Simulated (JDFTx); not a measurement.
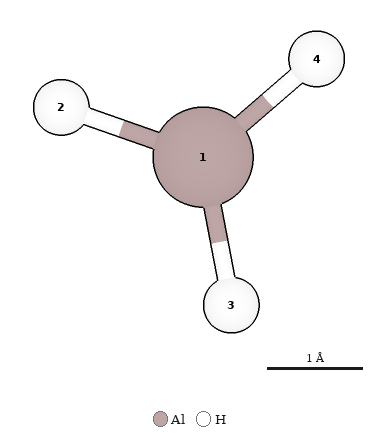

Fig. 1: The input geometry (ball-and-stick view of the molecule without its box, seen on its broad side; atoms are numbered from 1 in the order of the input). An atom can appear more than once, as a periodic image. Bond lengths as drawn: Al–H 1.59 Å.

## AlH₃: solvation calculation

- system: AlH₃ (4 atoms in the cell)
- method: Kohn-Sham DFT of a periodic cell, RPBE, PseudoDojo-SR-PBE-0.5-standard, no spin polarisation (JDFTx 1.7.0 (patched build))

The run did not end well.

Input
```
lattice \
   22.6767134955     0.0000000000     0.0000000000 \
    0.0000000000    20.7869873709     0.0000000000 \
    0.0000000000     0.0000000000    22.6767134955
coords-type Cartesian
ion Al    11.9476045259    10.5574273512    11.5066367836 1
ion H     13.1182898601    11.8532126871    13.9419269160 1
ion H      9.3879704901     9.0131431432    11.7148847537 1
ion H     13.3378759602    10.8040366860     8.8632880316 1

ion-species pseudo/Al.upf
ion-species pseudo/H.upf
elec-cutoff 36
elec-ex-corr gga-x-rpbe gga-c-pbe
kpoint-folding 1 1 1
elec-n-bands 3
electronic-minimize nIterations 100 energyDiffThreshold 1e-06
fluid LinearPCM
pcm-variant SCCS_g09
fluid-solvent H2O
fluid-minimize nIterations 200 knormThreshold 1e-10
initial-state vacuum.$VAR
core-overlap-check none
forces-output-coords Cartesian

dump-name fluid.$VAR
dump End Ecomponents EigStats BandEigs Kpoints Forces ElecDensity Dtot KEdensity
```

Machine: 1 thread of Arm Neoverse V1, 24 GiB of memory available, shared host.

Command:
```bash
jdftx -c 1 -i fluid.in -o fluid.out
```

Output
```
*************** JDFTx 1.7.0 (patched build) ***************

Input parsed successfully to the following command list (including defaults):
[... the input with its defaults ...]

---------- Setting up symmetries ----------

Found 16 point-group symmetries of the bravais lattice
Found 1 space-group symmetries with basis
Applied RMS atom displacement 0 bohrs to make symmetries exact.

---------- Initializing the Grid ----------
R =
[      22.6767            0            0  ]
[            0       20.787            0  ]
[            0            0      22.6767  ]
unit cell volume = 10689.4
G =
[   0.277077          0          0  ]
[          0   0.302265          0  ]
[          0          0   0.277077  ]
Minimum fftbox size, Smin = [  124  116  124  ]
Chosen fftbox size, S = [  126  120  126  ]

---------- Exchange Correlation functional ----------
Initialized LibXC exchange functional 'Hammer, Hansen, and Norskov'
Initialized LibXC correlation functional 'Perdew, Burke & Ernzerhof'

---------- Setting up pseudopotentials ----------
Width of ionic core gaussian charges (only for fluid interactions / plotting) set to 0.296192

Reading pseudopotential file 'pseudo/Al.upf':
  'Al' pseudopotential, 'PBE' functional
  Generated using ONCVPSP code by D. R. Hamann
  3 valence electrons, 2 orbitals, 6 projectors, 1001 radial grid points, with lMax = 2
    3S    l: 0   occupation:  2.0   eigenvalue: -0.284914
    3P    l: 1   occupation:  1.0   eigenvalue: -0.099668
  Core radius for overlap checks: 1.74 bohrs.

Reading pseudopotential file 'pseudo/H.upf':
  'H' pseudopotential, 'PBE' functional
  Generated using ONCVPSP code by D. R. Hamann
  1 valence electrons, 1 orbitals, 3 projectors, 1001 radial grid points, with lMax = 1
    1S    l: 0   occupation:  1.0   eigenvalue: -0.238602
  Core radius for overlap checks: 0.96 bohrs.

Initialized 2 species with 4 total atoms.

Folded 1 k-points by 1x1x1 to 1 k-points.

---------- Setting up k-points, bands, fillings ----------
No reducable k-points.
Computing the number of bands and number of electrons
Calculating initial fillings.
nElectrons:   6.000000   nBands: 3   nStates: 1

----- Setting up reduced wavefunction bases (one per k-point) -----
average nbasis = 110301.000 , ideal nbasis = 110280.703

---------- Setting up ewald sum ----------
Optimum gaussian width for ewald sums = 6.975104 bohr.
Real space sum over 891 unit cells with max indices [  4  5  4  ]
Reciprocal space sum over 2197 terms with max indices [  6  6  6  ]

---------- Allocating electronic variables ----------
Reading eigenvalues from 'vacuum.eigenvals'.
Initializing wave functions:  reading from 'vacuum.wfns'
----- createFluidSolver() ----- (Fluid-side solver setup)
   Initializing fluid molecule 'H2O'
     Initializing site 'O'
       Electron density: proportional to exp(-r/0.36935)*erfc((r-0.51523)/0.36823) with norm 6.826
       Charge density: gaussian nuclear width 0.478731 with net site charge 0.826
       Polarizability: cuspless exponential with width 0.32 and norm 3.73
       Hard sphere radius: 2.57003 bohrs
       Positions in reference frame:
         [ +0.000000 +0.000000 +0.000000 ]
     Initializing site 'H'
       Electron density: proportional to exp(-r/0.34641)*erfc((r-0)/0.390882) with norm 0.587
       Charge density: gaussian nuclear width 0.377945 with net site charge -0.413
       Polarizability: cuspless exponential with width 0.39 and norm 3.3
       Positions in reference frame:
         [ +0.000000 -1.441945 +1.122523 ]
         [ +0.000000 +1.441945 +1.122523 ]
     Net charge: 0   dipole magnitude: 0.927204
     Initializing spherical shell mfKernel with radius 2.61727 Bohr
     deltaS corrections:
       site 'O': -7.54299
       site 'H': -6.83917

Correction to mu due to finite nuclear width = -0.000309404
   Cavity determined by rhoMin: 0.0001  rhoMax: 0.0015
   Effective cavity tension: 1.60576e-06 Eh/bohr^2 and pressure: 0 Eh/bohr^3 to account for cavitation and dispersion.

-------- Electronic minimization -----------
	Linear fluid (dielectric constant: 78.4) occupying 0.933909 of unit cell:	Completed after 18 iterations at
ElecMinimize: Iter:   0  Etot: -3.811163992281141  |grad|_K:  6.791e-05  alpha:  1.000e+00
	Linear fluid (dielectric constant: 78.4) occupying 0.934407 of unit cell:	Completed after 13 iterations at
	Linear fluid (dielectric constant: 78.4) occupying 0.935151 of unit cell:	Completed after 18 iterations at
ElecMinimize: Iter:   1  Etot: -3.813994767428800  |grad|_K:  7.920e-05  alpha:  2.473e+00  linmin:  1.382e-01
	Linear fluid (dielectric constant: 78.4) occupying 0.934767 of unit cell:	Completed after 27 iterations at
	Linear fluid (dielectric constant: 78.4) occupying 0.934957 of unit cell:	Completed after 18 iterations at
ElecMinimize: Iter:   2  Etot: -3.816147873889599  |grad|_K:  9.934e-05  alpha:  1.307e+00  linmin: -1.089e-02
	Linear fluid (dielectric constant: 78.4) occupying 0.933591 of unit cell:	Completed after 30 iterations at
	Linear fluid (dielectric constant: 78.4) occupying 0.934165 of unit cell:	Completed after 23 iterations at
ElecMinimize: Iter:   3  Etot: -3.819304736188370  |grad|_K:  1.298e-04  alpha:  7.760e-01  linmin: -2.026e-03
	Linear fluid (dielectric constant: 78.4) occupying 0.931924 of unit cell:	Completed after 39 iterations at
	Linear fluid (dielectric constant: 78.4) occupying 0.933499 of unit cell:	Completed after 30 iterations at
ElecMinimize: Iter:   4  Etot: -3.821410574586062  |grad|_K:  1.577e-04  alpha:  2.664e-01  linmin: -2.869e-02
	Linear fluid (dielectric constant: 78.4) occupying 0.932202 of unit cell:	Completed after 37 iterations at
	Linear fluid (dielectric constant: 78.4) occupying 0.932682 of unit cell:	Completed after 24 iterations at
ElecMinimize: Iter:   5  Etot: -3.823547798785845  |grad|_K:  1.872e-04  alpha:  1.762e-01  linmin:  7.871e-03
	Linear fluid (dielectric constant: 78.4) occupying 0.931227 of unit cell:	Completed after 35 iterations at
	Linear fluid (dielectric constant: 78.4) occupying 0.932207 of unit cell:	Completed after 30 iterations at
ElecMinimize: Iter:   6  Etot: -3.824309542302354  |grad|_K:  2.026e-04  alpha:  6.289e-02  linmin: -1.461e-02
	Linear fluid (dielectric constant: 78.4) occupying 0.931606 of unit cell:	Completed after 29 iterations at
	Linear fluid (dielectric constant: 78.4) occupying 0.931563 of unit cell:	Completed after 10 iterations at
ElecMinimize: Iter:   7  Etot: -3.825330515509946  |grad|_K:  2.220e-04  alpha:  6.719e-02  linmin:  2.052e-02
	Linear fluid (dielectric constant: 78.4) occupying 0.930792 of unit cell:	Completed after 29 iterations at
	Linear fluid (dielectric constant: 78.4) occupying 0.931271 of unit cell:	Completed after 23 iterations at
ElecMinimize: Iter:   8  Etot: -3.825643011694502  |grad|_K:  2.336e-04  alpha:  2.575e-02  linmin:  7.034e-04
	Linear fluid (dielectric constant: 78.4) occupying 0.930973 of unit cell:	Completed after 22 iterations at
	Linear fluid (dielectric constant: 78.4) occupying 0.930865 of unit cell:	Completed after 15 iterations at
ElecMinimize: Iter:   9  Etot: -3.826256894574562  |grad|_K:  2.499e-04  alpha:  3.502e-02  linmin:  4.768e-03
	Linear fluid (dielectric constant: 78.4) occupying 0.930438 of unit cell:	Completed after 25 iterations at
	Linear fluid (dielectric constant: 78.4) occupying 0.930560 of unit cell:	Completed after 15 iterations at
[... 81 further cycles ...]
ElecMinimize: Iter:  91  Etot: -3.844230084737704  |grad|_K:  1.043e-04  alpha:  1.469e-02  linmin:  1.371e-03
	Linear fluid (dielectric constant: 78.4) occupying 0.929543 of unit cell:	Completed after 6 iterations at
	Linear fluid (dielectric constant: 78.4) occupying 0.929561 of unit cell:	Completed after 8 iterations at
ElecMinimize: Iter:  92  Etot: -3.844295588626921  |grad|_K:  1.045e-04  alpha:  2.315e-02  linmin:  2.551e-02
	Linear fluid (dielectric constant: 78.4) occupying 0.929631 of unit cell:	Completed after 12 iterations at
	Linear fluid (dielectric constant: 78.4) occupying 0.929599 of unit cell:	Completed after 6 iterations at
ElecMinimize: Iter:  93  Etot: -3.844326705896479  |grad|_K:  1.050e-04  alpha:  1.222e-02  linmin:  6.441e-03
	Linear fluid (dielectric constant: 78.4) occupying 0.929649 of unit cell:	Completed after 3 iterations at
	Linear fluid (dielectric constant: 78.4) occupying 0.929683 of unit cell:	Completed after 7 iterations at
ElecMinimize: Iter:  94  Etot: -3.844387097630222  |grad|_K:  1.038e-04  alpha:  2.075e-02  linmin:  1.245e-02
	Linear fluid (dielectric constant: 78.4) occupying 0.929780 of unit cell:	Completed after 11 iterations at
	Linear fluid (dielectric constant: 78.4) occupying 0.929747 of unit cell:	Completed after 3 iterations at
ElecMinimize: Iter:  95  Etot: -3.844425916568457  |grad|_K:  1.051e-04  alpha:  1.355e-02  linmin:  3.387e-03
	Linear fluid (dielectric constant: 78.4) occupying 0.929823 of unit cell:	Completed after 3 iterations at
	Linear fluid (dielectric constant: 78.4) occupying 0.929858 of unit cell:	Completed after 3 iterations at
ElecMinimize: Iter:  96  Etot: -3.844491789039437  |grad|_K:  9.971e-05  alpha:  1.997e-02  linmin:  7.237e-03
	Linear fluid (dielectric constant: 78.4) occupying 0.929962 of unit cell:	Completed after 10 iterations at
	Linear fluid (dielectric constant: 78.4) occupying 0.929937 of unit cell:	Completed after 0 iterations at
ElecMinimize: Iter:  97  Etot: -3.844534392516553  |grad|_K:  1.000e-04  alpha:  1.492e-02  linmin: -4.072e-04
	Linear fluid (dielectric constant: 78.4) occupying 0.930018 of unit cell:	Completed after 1 iterations at
	Linear fluid (dielectric constant: 78.4) occupying 0.930048 of unit cell:	Completed after 1 iterations at
ElecMinimize: Iter:  98  Etot: -3.844601498228644  |grad|_K:  9.334e-05  alpha:  2.098e-02  linmin:  3.948e-03
	Linear fluid (dielectric constant: 78.4) occupying 0.930139 of unit cell:	Completed after 5 iterations at
	Linear fluid (dielectric constant: 78.4) occupying 0.930126 of unit cell:	Completed after 0 iterations at
ElecMinimize: Iter:  99  Etot: -3.844649731772754  |grad|_K:  8.940e-05  alpha:  1.782e-02  linmin: -2.269e-03
	Linear fluid (dielectric constant: 78.4) occupying 0.930192 of unit cell:	Completed after 1 iterations at
	Linear fluid (dielectric constant: 78.4) occupying 0.930213 of unit cell:	Completed after 0 iterations at
ElecMinimize: Iter: 100  Etot: -3.844714543895792  |grad|_K:  8.721e-05  alpha:  2.372e-02  linmin: -2.422e-03
ElecMinimize: None of the convergence criteria satisfied after 100 iterations.
Setting wave functions to eigenvectors of Hamiltonian

# Ionic positions in cartesian coordinates:
ion Al  11.947604525899999  10.557427351199998  11.506636783600001 1
ion H  13.118289860100003  11.853212687099999  13.941926916000002 1
ion H   9.387970490100001   9.013143143199999  11.714884753700000 1
ion H  13.337875960200000  10.804036685999998   8.863288031600000 1

# Forces in Cartesian coordinates:
force Al   0.000039200382517  -0.000994103549942  -0.000169706841993 1
force H   0.003409283956232   0.004027291643776   0.007297144383558 1
force H  -0.008189454314916  -0.004064019983440   0.000631486633026 1
force H   0.004007688706645   0.001040690245759  -0.008011008054830 1

# Energy components:
   A_diel =       -0.1170275867669855
   Eewald =        1.2980234583062742
       EH =        3.7062815229016439
     Eloc =       -9.3825816887807445
      Enl =        0.0301079702294227
      Exc =       -2.0865256671087584
 Exc_core =        0.2325334591764499
       KE =        2.4744739881469053
-------------------------------------
     Etot =       -3.8447145438957921

IonicMinimize: Iter:   0  Etot: -3.844714543895792  |grad|_K:  4.539e-03
IonicMinimize: None of the convergence criteria satisfied after 0 iterations.

#--- Lowdin population analysis ---
# oxidation-state Al +1.168
# oxidation-state H -0.343 -0.345 -0.344

Dumping 'fluid.eigStats' ...
	eMin: -0.292599 at state 0 ( [ +0.000000 +0.000000 +0.000000 ] spin 0 )
	HOMO: -0.215192 at state 0 ( [ +0.000000 +0.000000 +0.000000 ] spin 0 )
	mu  : unavailable
	LUMO: unavailable
	eMax: -0.215192 at state 0 ( [ +0.000000 +0.000000 +0.000000 ] spin 0 )
	HOMO-LUMO gap: unavailable
	Optical gap  : unavailable
WARNING: the last solve of the electrons (or of bands or displaced states from it) ended unconverged.
Done!
```

What the run reported

- outcome: not converged
- electrons treated: 6
- free energy: −104.6200 eV
- largest force (length of the vector): 0.471 eV/Å
- wall time: 18 min
- peak memory: 0.64 GiB

Diagnosis

The run did not converge. Its last values are not results. Further notes kept with the run: electrons: none of the convergence criteria satisfied. Notes on the run: WARNING: the last solve of the electrons (or of bands or displaced states from it) ended unconverged. Points of doubt noted for this run: forces on coarse density grid.
